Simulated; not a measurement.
**Alloy of SnO2 and PbO2 (15 of 24 Sn sites exchanged), 72 atoms**

Wanted: the relaxed alloy cell and its gap (PBEsol).

Program: an electronic-structure code, PAW, plane waves. These are calculated values, not measurements.

## Step 1: The system as built

72 atoms (15 Pb, 9 Sn, 48 O); a = 9.821 Å, b = 9.821 Å, c = 10.004 Å, α = 90.00°, β = 90.00°, γ = 90.00°. All atoms were shaken off their sites by about 0.02 Å along each axis; atoms next to an added one may be pushed further to make room.

Steps to follow: (2) PBEsol cell relaxation at the single k point (¼, ¼, ¼), on 1 × NVIDIA H100 80GB HBM3 with 5 threads of AMD EPYC 7R13.

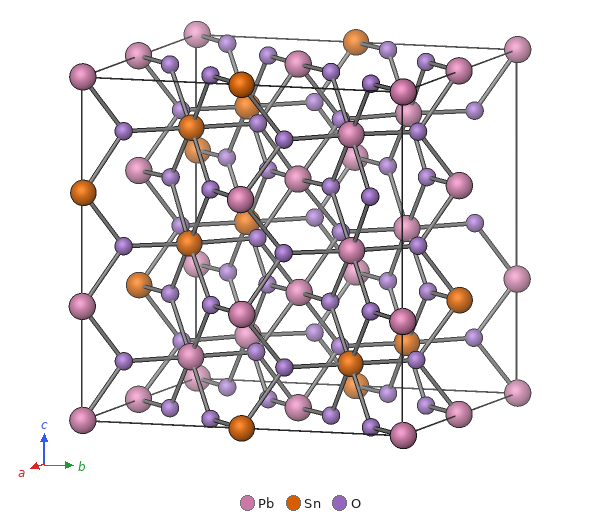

Start, viewed slightly off an axis; lead pink, tin orange, oxygen purple. Atoms on faces are repeated.

## Step 2: Relaxing cell and atoms with PBEsol

in.yaml reads:

```yaml
crystal:
  lattice:
    - [9.821037, 0.000000, 0.000000]
    - [0.000000, 9.821037, 0.000000]
    - [0.000000, 0.000000, 10.004029]
  atoms:
    - { symbol: Pb, position: [0.999462, 0.003405, 0.000819] }
    - { symbol: Pb, position: [0.999327, 0.001674, 0.332567] }
    - { symbol: Pb, position: [0.001144, 0.499971, 0.331528] }
    - { symbol: Pb, position: [0.000605, 0.495922, 0.665322] }
    - { symbol: Pb, position: [0.499700, 0.998965, 0.000438] }
    - { symbol: Pb, position: [0.500421, 0.000070, 0.666521] }
    - { symbol: Pb, position: [0.500771, 0.497615, 0.998177] }
    - { symbol: Pb, position: [0.497926, 0.499508, 0.333413] }
    - { symbol: Pb, position: [0.501790, 0.496985, 0.663539] }
    - { symbol: Pb, position: [0.250906, 0.251224, 0.166604] }
    - { symbol: Pb, position: [0.251934, 0.747730, 0.500259] }
    - { symbol: Pb, position: [0.250036, 0.752385, 0.834633] }
    - { symbol: Pb, position: [0.751500, 0.251367, 0.166770] }
    - { symbol: Pb, position: [0.747511, 0.751974, 0.496930] }
    - { symbol: Pb, position: [0.750486, 0.751640, 0.835376] }
    - { symbol: Sn, position: [0.996911, 0.004269, 0.662854] }
    - { symbol: Sn, position: [0.997899, 0.498412, 0.999317] }
    - { symbol: Sn, position: [0.501105, 0.001169, 0.333212] }
    - { symbol: Sn, position: [0.251392, 0.249301, 0.496974] }
    - { symbol: Sn, position: [0.251997, 0.250701, 0.833687] }
    - { symbol: Sn, position: [0.248946, 0.746726, 0.166804] }
    - { symbol: Sn, position: [0.750961, 0.246872, 0.495872] }
    - { symbol: Sn, position: [0.749562, 0.252578, 0.833264] }
    - { symbol: Sn, position: [0.751002, 0.749546, 0.168195] }
    - { symbol: O, position: [0.150726, 0.151057, 0.999241] }
    - { symbol: O, position: [0.153081, 0.154269, 0.334402] }
    - { symbol: O, position: [0.154252, 0.151040, 0.668082] }
    - { symbol: O, position: [0.150689, 0.652754, 0.002606] }
    - { symbol: O, position: [0.154718, 0.653970, 0.330818] }
    - { symbol: O, position: [0.155119, 0.653530, 0.665304] }
    - { symbol: O, position: [0.655305, 0.152473, 0.000767] }
    - { symbol: O, position: [0.653888, 0.152270, 0.333504] }
    - { symbol: O, position: [0.652175, 0.153356, 0.671960] }
    - { symbol: O, position: [0.651990, 0.653795, 0.000725] }
    - { symbol: O, position: [0.654098, 0.651736, 0.331847] }
    - { symbol: O, position: [0.652371, 0.653077, 0.667496] }
    - { symbol: O, position: [0.346946, 0.348883, 0.997514] }
    - { symbol: O, position: [0.346115, 0.346238, 0.331308] }
    - { symbol: O, position: [0.347760, 0.348848, 0.664664] }
    - { symbol: O, position: [0.348309, 0.841965, 0.000687] }
    - { symbol: O, position: [0.345972, 0.847087, 0.332419] }
    - { symbol: O, position: [0.345077, 0.843736, 0.665332] }
    - { symbol: O, position: [0.846631, 0.347215, 0.001266] }
    - { symbol: O, position: [0.847452, 0.348937, 0.333161] }
    - { symbol: O, position: [0.849780, 0.348253, 0.669843] }
    - { symbol: O, position: [0.845380, 0.847456, 0.999001] }
    - { symbol: O, position: [0.846241, 0.847183, 0.336430] }
    - { symbol: O, position: [0.849929, 0.846775, 0.670686] }
    - { symbol: O, position: [0.096040, 0.404051, 0.162625] }
    - { symbol: O, position: [0.097415, 0.404842, 0.497539] }
    - { symbol: O, position: [0.096131, 0.403901, 0.833606] }
    - { symbol: O, position: [0.095149, 0.900624, 0.169367] }
    - { symbol: O, position: [0.097812, 0.905039, 0.503478] }
    - { symbol: O, position: [0.099340, 0.904738, 0.830923] }
    - { symbol: O, position: [0.598165, 0.400831, 0.168431] }
    - { symbol: O, position: [0.599887, 0.405508, 0.500159] }
    - { symbol: O, position: [0.594661, 0.405293, 0.833065] }
    - { symbol: O, position: [0.597719, 0.900246, 0.166729] }
    - { symbol: O, position: [0.596399, 0.905638, 0.499259] }
    - { symbol: O, position: [0.595534, 0.905187, 0.831130] }
    - { symbol: O, position: [0.402267, 0.098561, 0.162052] }
    - { symbol: O, position: [0.405619, 0.096486, 0.498472] }
    - { symbol: O, position: [0.403648, 0.097117, 0.834738] }
    - { symbol: O, position: [0.405744, 0.594401, 0.169698] }
    - { symbol: O, position: [0.403681, 0.596048, 0.501852] }
    - { symbol: O, position: [0.404253, 0.596237, 0.829928] }
    - { symbol: O, position: [0.904917, 0.097615, 0.165494] }
    - { symbol: O, position: [0.903325, 0.096375, 0.500271] }
    - { symbol: O, position: [0.900643, 0.095654, 0.834421] }
    - { symbol: O, position: [0.899600, 0.596720, 0.168764] }
    - { symbol: O, position: [0.901717, 0.595278, 0.501684] }
    - { symbol: O, position: [0.905750, 0.598315, 0.832789] }
  symmetry: { detect: false }
kpoints:
  mp_grid: { grid: [1, 1, 1], shift: [0.25, 0.25, 0.25] }
hamiltonian:
  xc: pbesol
scf:
  occupations: { method: fermi_dirac, width: 0.01 }
relax:
  f_tol: 0.03
  max_steps: 80
  escape_saddle: false
  adjacent_minimum: "off"
  cell: { fix: [alpha, beta, gamma] }
output:
  forces: true
  eigenvalues: true
  populations: true
```

Run with:

```console
dft run in.yaml --threads 5 --pin off --max-ram 61750MiB --runs-dir r --events-out ev --progress --plain --backend cuda --devices 0, --max-vram 37GiB
```

Log:

```text
Pseudopotentials: kind: paw
Functional definition: PBEsol
  exchange = pbesol_x
  correlation = pbesol_c
Crystal: 72 atoms, lattice volume = 964.916 Å³
Basis set: ecut = 420 eV, 18957 PW (Γ), exchange–correlation on 144×144×144 points (8 copies of the dense FFT grid, shifted against one another)
Bands: 384, of which v1, the nominal top of the filled ones, is band 312 counted from 1 (311 counted from 0)
Symmetry: 1 space group operations
k-points: 1
Non-local potential: Pb, projectors of the file, l = 0: 2, l = 1: 2, l = 2: 2, l = 3: 2
Non-local potential: Sn, projectors of the file, l = 0: 2, l = 1: 2, l = 2: 2, l = 3: 2
Non-local potential: O, projectors of the file, l = 0: 2, l = 1: 2, l = 2: 1
PAW form: soft (Blöchl's): semilocal exchange-correlation on the pseudo side does not see the compensation charge
PAW frozen core: Pb, regenerated for the run's functional, and the local potential with it (the file was generated under x = pbe(κ = 0.804, μ = 0.2195149727645171), c = pbe(β = 0.06672455060314922))
PAW frozen core: Sn, regenerated for the run's functional, and the local potential with it (the file was generated under x = pbe(κ = 0.804, μ = 0.2195149727645171), c = pbe(β = 0.06672455060314922))
PAW frozen core: O, regenerated for the run's functional, and the local potential with it (the file was generated under x = pbe(κ = 0.804, μ = 0.2195149727645171), c = pbe(β = 0.06672455060314922))
PAW one-centre angular grid: Pb, 590 points (default); XC on 64 Gauss nodes
PAW one-centre angular grid: Sn, 590 points (default); XC on 64 Gauss nodes
PAW one-centre angular grid: O, 110 points (default); XC on 64 Gauss nodes
Initial density: superposition of atomic densities (neutral atoms: chi_scale 0, normalization atom), corrected by the library's trained network
Initial wavefunctions: pseudopotential atomic-orbital guess
Functional: x = pbesol(κ = 0.804, μ = 0.12345679012345678), c = pbesol(β = 0.046)
SCF iter   1: F=—  HF=-256753.064508 eV  |F-HF|=—  |Δ(HF+E_count)|=         —  Δρ=1.67e-2  dr2=2.24e0  ethr=1.77e-3  ⟨swp⟩=7.0  Hψ=1858  notcnv=0  defer=12
preconditioner: auto → Resta (q_TF=auto, 2.537 Å⁻¹)  ε∞=4.0  [insulator: Δε(μ)=0.808 eV  Ē_g=17.281 eV  σ=0.010 eV  W_gap=1.00  n_scr=252 (ndim 8)  ℏωp=29.9 eV  f_vac=0.046  D(μ)=0.00/eV (n_scr^D=0)  ε∞_Penn≈4.0]
SCF iter   2: F=—  HF=-256752.454912 eV  |F-HF|=—  |Δ(HF+E_count)|=   6.10e-1  Δρ=3.00e-3  dr2=4.97e-2  ethr=3.58e-4  ⟨swp⟩=3.0  Hψ=571  notcnv=0  defer=68
SCF iter   3: F=—  HF=-256752.454173 eV  |F-HF|=—  |Δ(HF+E_count)|=   7.39e-4  Δρ=1.43e-3  dr2=1.58e-2  ethr=7.97e-6  ⟨swp⟩=3.0  Hψ=637  notcnv=0  defer=68
SCF iter   4: F=—  HF=-256752.458820 eV  |F-HF|=—  |Δ(HF+E_count)|=   4.65e-3  Δρ=1.06e-3  dr2=1.08e-2  ethr=2.52e-6  ⟨swp⟩=3.0  Hψ=746  notcnv=0  defer=68
SCF iter   5: F=—  HF=-256752.459793 eV  |F-HF|=—  |Δ(HF+E_count)|=   9.74e-4  Δρ=2.38e-4  dr2=6.52e-4  ethr=1.72e-6  ⟨swp⟩=2.0  Hψ=456  notcnv=0  defer=68
SCF iter   6: F=—  HF=-256752.453475 eV  |F-HF|=—  |Δ(HF+E_count)|=   6.32e-3  Δρ=1.16e-4  dr2=1.31e-4  ethr=1.04e-7  ⟨swp⟩=4.0  Hψ=629  notcnv=0  defer=68
SCF iter   7: F=—  HF=-256752.453513 eV  |F-HF|=—  |Δ(HF+E_count)|=   3.75e-5  Δρ=6.78e-5  dr2=4.18e-5  ethr=2.09e-8  ⟨swp⟩=3.0  Hψ=540  notcnv=0  defer=68
SCF iter   8: F=—  HF=-256752.457078 eV  |F-HF|=—  |Δ(HF+E_count)|=   3.56e-3  Δρ=1.63e-5  dr2=2.72e-6  ethr=6.69e-9  ⟨swp⟩=2.0  Hψ=457  notcnv=0  defer=68
SCF iter   9: F=—  HF=-256752.457079 eV  |F-HF|=—  |Δ(HF+E_count)|=   1.09e-6  Δρ=1.28e-5  dr2=1.53e-6  ethr=4.37e-10  ⟨swp⟩=3.0  Hψ=678  notcnv=0  defer=68
SCF iter  10: F=-256752.457079 eV  HF=-256752.457079 eV  |F-HF|=3.67e-9  |Δ(HF+E_count)|=   3.03e-8  Δρ=2.64e-6  dr2=7.41e-8  ethr=1.60e-11  ⟨swp⟩=15.0  Hψ=2716  notcnv=0
SCF 1 converged in 10 iterations: F = -256752.457079 eV  dr2 = 7.41e-8
relax step   1: F+E_penalty+E_count = -256752.45707869 eV  Δ(F+E_penalty+E_count) = +0.000e0 eV  max|allowed force component| = 1.742e0 eV/Å  Δτ_max = 0.0000 Å  P = +0.296 GPa  Ω = 964.916 Å³  fix = [alpha, beta, gamma]  reactions: alpha +0.137, beta +0.114, gamma -0.568 GPa/rad  (10 SCF iters, dr2 threshold 1.00e-7 eV, accepted)
[... 14 lines left out ...]
relax step   2: F+E_penalty+E_count = -256754.86733960 eV  Δ(F+E_penalty+E_count) = -2.410e0 eV  max|allowed force component| = 4.858e-1 eV/Å  Δτ_max = 0.1391 Å  P = -0.190 GPa  Ω = 964.427 Å³  energy of the carried Pulay correction = +2.145e-3 eV  fix = [alpha, beta, gamma]  reactions: alpha +0.279, beta +0.115, gamma -0.145 GPa/rad  (9 SCF iters, dr2 threshold 7.20e-6 eV, accepted)
[... 3 lines left out ...]
relax step   3: F+E_penalty+E_count = -256755.01852343 eV  Δ(F+E_penalty+E_count) = -1.512e-1 eV  max|allowed force component| = 2.218e-1 eV/Å  Δτ_max = 0.0448 Å  P = -0.031 GPa  Ω = 964.227 Å³  energy of the carried Pulay correction = +3.023e-3 eV  fix = [alpha, beta, gamma]  reactions: alpha +0.271, beta +0.121, gamma -0.115 GPa/rad  (7 SCF iters, dr2 threshold 7.20e-6 eV, accepted)
[... 3 lines left out ...]
relax step   4: F+E_penalty+E_count = -256755.04400958 eV  Δ(F+E_penalty+E_count) = -2.549e-2 eV  max|allowed force component| = 2.127e-1 eV/Å  Δτ_max = 0.1025 Å  P = -0.017 GPa  Ω = 963.697 Å³  energy of the carried Pulay correction = +5.348e-3 eV  fix = [alpha, beta, gamma]  reactions: alpha +0.224, beta +0.143, gamma -0.143 GPa/rad  (8 SCF iters, dr2 threshold 3.07e-6 eV, accepted)
[... 3 lines left out ...]
relax step   5: F+E_penalty+E_count = -256755.06641436 eV  Δ(F+E_penalty+E_count) = -2.240e-2 eV  max|allowed force component| = 1.089e-1 eV/Å  Δτ_max = 0.0442 Å  P = +0.050 GPa  Ω = 963.055 Å³  energy of the carried Pulay correction = +8.166e-3 eV  fix = [alpha, beta, gamma]  reactions: alpha +0.220, beta +0.142, gamma -0.178 GPa/rad  (8 SCF iters, dr2 threshold 2.83e-6 eV, accepted)
[... 11 lines left out ...]
relax step   6: F+E_penalty+E_count = -256755.07232650 eV  Δ(F+E_penalty+E_count) = -5.912e-3 eV  max|allowed force component| = 5.963e-3 eV/Å  Δτ_max = 0.0207 Å  P = +0.002 GPa  Ω = 963.594 Å³  energy of the carried Pulay correction = +5.799e-3 eV  fix = [alpha, beta, gamma]  reactions: alpha +0.211, beta +0.144, gamma -0.164 GPa/rad  (7 SCF iters, dr2 threshold 7.41e-7 eV, accepted)
[... 10 lines left out ...]
relax step   7: F+E_penalty+E_count = -256755.06557603 eV  Δ(F+E_penalty+E_count) = +6.750e-3 eV  max|allowed force component| = 6.056e-3 eV/Å  Δτ_max = 0.0000 Å  P = -0.005 GPa  Ω = 963.594 Å³  fix = [alpha, beta, gamma]  reactions: alpha +0.206, beta +0.140, gamma -0.160 GPa/rad  stress off target by 3.97e-2 GPa on what of the cell is left free  SCF on the basis re-selected at this cell (its ene [...]
SCF converged after 7 iterations
Free energy (F): -256755.065576 eV
Harris-Foulkes:  -256755.065576 eV  (|F-HF|=1.16e-10)
Internal energy: -256755.065576 eV  (E = F + TS)
E sigma→0 (E₀):  -256755.065576 eV
Fermi energy:    8.622274 eV
--- Per-component energies (eV) ---
  E_band       = -1307.160868
  E_kinetic    = 14445.942731
  E_local      = -38938.848762  (includes V_loc(G=0)·N_el)
  E_nonlocal   = 7443.597676
  E_hartree    = 16677.574465
  E_xc         = -10086.832459
  E_vxc        = -7230.850205  (∫ρ·V_xc dr)
  E_paw        = -198019.607846  (= ΣΔE_a)
  E_vpaw       = -10382.267840  (= ΣTr[D̂ρ^β])
  E_aug_tail   = 0.116122  (compensation charges beyond the density's cutoff)
  E_ewald      = -48282.196630
  E_core_change = 5.189126  (= ΣΔE_core)
  E_smearing   = -0.000000  (= −TS)
  E_closure    = 0.000000  (closes the sum)
  Σ components = -256755.065576   (vs F -256755.065576, Δ=0.00e0)
--- Forces (eV/Å), atoms counted from 1 ---
  atom   1  Pb    -0.00022478    -0.00025039    -0.00107962
  atom   2  Pb    -0.00099790     0.00082179     0.00025874
  atom   3  Pb    -0.00529694     0.00081435     0.00319140
  atom   4  Pb    -0.00585917     0.00227115    -0.00076741
[... 9 atoms left out ...]
  atom  14  Pb    -0.00026042    -0.00378532     0.00473113
[... 5 atoms left out ...]
  atom  20  Sn    -0.00344923     0.00210227     0.00486774
[... 1 atom left out ...]
  atom  22  Sn     0.00189472    -0.00139878    -0.00605601
[... 11 atoms left out ...]
  atom  34  O      0.00488269     0.00365967    -0.00100515
  atom  35  O      0.00519559     0.00231615     0.00105791
[... 31 atoms left out ...]
  atom  67  O     -0.00478179     0.00406045    -0.00081429
[... 5 atoms left out ...]
  max |Σ_I F_I| component: 1.15e-6 eV/Å
--- Stress (GPa, compression-positive) ---
        0.032967       0.159836      -0.139536
        0.159836      -0.008843      -0.206129
       -0.139536      -0.206129      -0.039719
  P = ⅓ Tr σ = -0.0052 GPa (-0.052 kbar)
--- Band table (eV) ---
  k-point 0: bands = [... 300 lower levels ..., "7.7358", "7.7500", "7.7666", "7.7805", "7.8285", "7.8447", "7.8574", "7.8717", "7.9054", "7.9151", "7.9873", "8.1990", "9.0455", "10.2010", "10.3608", "10.7353", "10.8679", "11.1256", "11.2389", "11.2862", "11.4313", "11.4689", "11.5204", "11.6290", ... 60 higher levels ...]
--- Relaxed structure (6 steps of the walk, 6 accepted, 1 SCFs on fresh bases) ---
  F+E_penalty+E_count = -256755.06557603 eV   max|allowed force component| = 6.056e-3 eV/Å   (the final SCF, on the basis selected at the relaxed cell)
  cell:  # Å, volume = 963.5939 Å³
    - [9.845569389459605, -1.090977147585158e-111, -4.434825857044106e-113]
    - [-1.090977147585158e-111, 9.793416476066966, -2.515527635297573e-112]
    - [-4.51745843985916e-113, -2.562398595364048e-112, 9.99353190496468]
  atoms:
    - { symbol: Pb, position: [1.0010242351738872, 0.00018841522993107005, -0.0020540397720155193] }
    - { symbol: Pb, position: [1.0012600538078018, -0.0005677550934253456, 0.33508177219752405] }
[... 70 atoms left out ...]
--- Löwdin populations: 72 sites ---
  site symbol       q [e]
     0     Pb     12.4320
     1     Pb     12.4315
[... 70 atoms left out ...]
  spilling = 0.005612 (of n_electrons = 624.000000)
```

Wall time 36 s (1 × NVIDIA H100 80GB HBM3 with 5 threads of AMD EPYC 7R13, shared host); peak host memory 1.4 GiB.

Recorded steps of the relaxation (solves on a freshly chosen basis count as rows, and their energies jump a little):

| accepted step | energy change (eV) | largest force component (eV/Å) | SCF cycles | pressure (GPa) |
| --- | --- | --- | --- | --- |
| 1 | 0.000 | 1.742 | 10 | 0.30 |
| 2 | -2.410 | 0.486 | 9 | -0.19 |
| 3 | -2.561 | 0.222 | 7 | -0.03 |
| 4 | -2.587 | 0.213 | 8 | -0.02 |
| 5 | -2.609 | 0.109 | 8 | 0.05 |
| 6 | -2.615 | 0.006 | 7 | 0.00 |
| 7 | -2.608 | 0.006 | 7 | -0.01 |

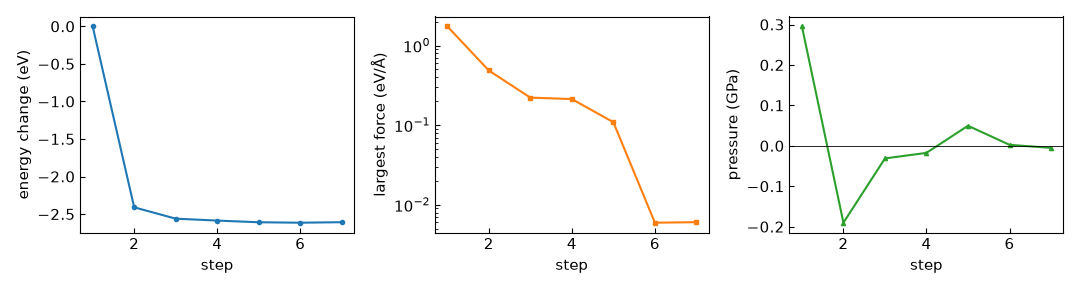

Energy, largest force component and pressure along the relaxation.

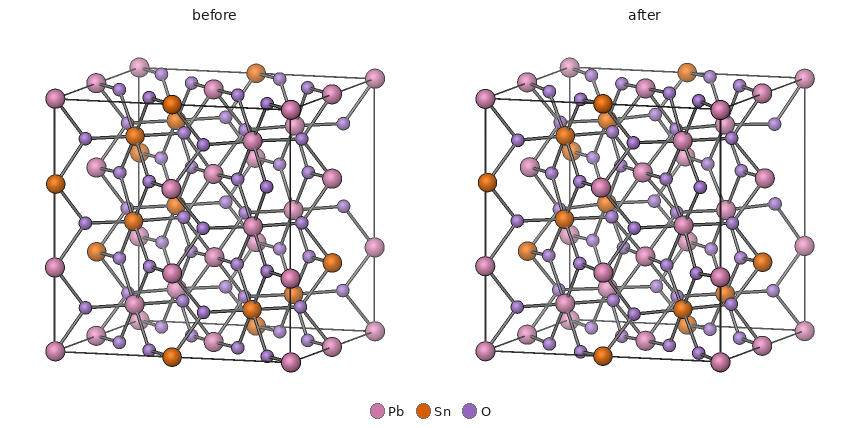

Before and after, at one scale.

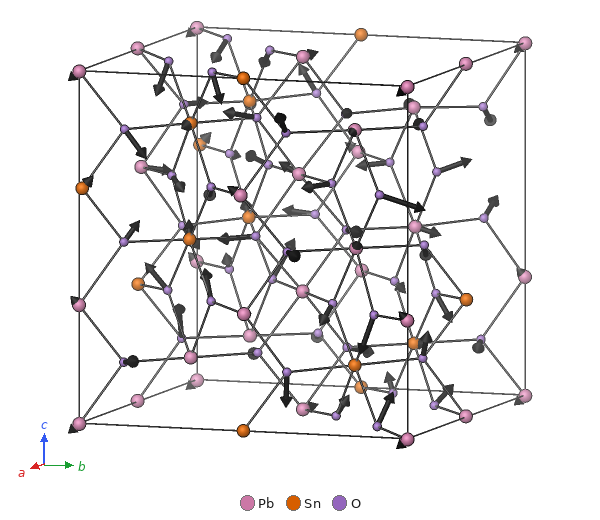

The relaxed cell; black arrows show the larger shifts of the atoms, drawn 10 times longer.

|  | before | after | change |
| --- | --- | --- | --- |
| a (Å) | 9.821 | 9.846 | +0.25 % |
| b (Å) | 9.821 | 9.793 | -0.28 % |
| c (Å) | 10.004 | 9.994 | -0.10 % |
| volume (Å³/atom) | 13.402 | 13.383 | -0.14 % |

Bond lengths by pair after relaxation (within a distance cut, which drops stretched bonds):

| pair | count | mean (Å) | spread (Å) | least | most |
| --- | --- | --- | --- | --- | --- |
| O–Pb | 90 | 2.171 | 0.017 | 2.133 | 2.221 |
| O–Sn | 54 | 2.081 | 0.015 | 2.058 | 2.108 |

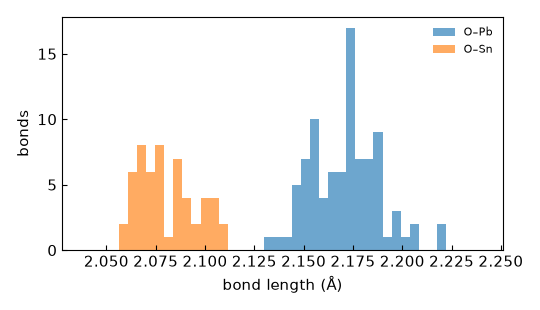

Spread of the bond lengths.

Spacing of the frontier levels at the single k point (¼, ¼, ¼): 0.85 eV (8.199 to 9.046 eV). This point lies off Γ, so the spacing can exceed the gap by much.

## Step 3: Summary of results

| level | time | top filled to lowest empty (eV) |
| --- | --- | --- |
| PBEsol, relaxation | 36 s (GPU) | 0.85 |

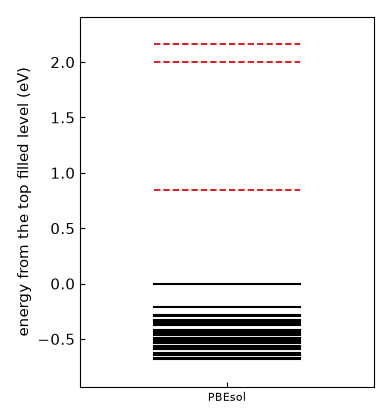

Levels near the gap by PBEsol: filled black, empty red and dashed.

| quantity | value |
| --- | --- |
| relaxation | 7 recorded steps, 2.61 eV gained |
| largest shift | 0.17 Å (O61) |
| relaxed cell | a = 9.846 Å, b = 9.793 Å, c = 9.994 Å, α = 90.00°, β = 90.00°, γ = 90.00° |
| mean bonds | O–Pb 2.171, O–Sn 2.081 Å |

**Reading.** The relaxation lowers the energy by 2.61 eV; the largest shift is 0.17 Å (O61), while the volume changes by -0.1 %. Part of this undoes the random shake of the start. The mean lengths of the listed bonds run from O–Sn 2.08 Å to O–Pb 2.17 Å. No spin–orbit coupling is included; with elements this heavy it would shift the edges. With one k point the spacing samples only the states that fold onto it, so it can exceed the gap over the zone.
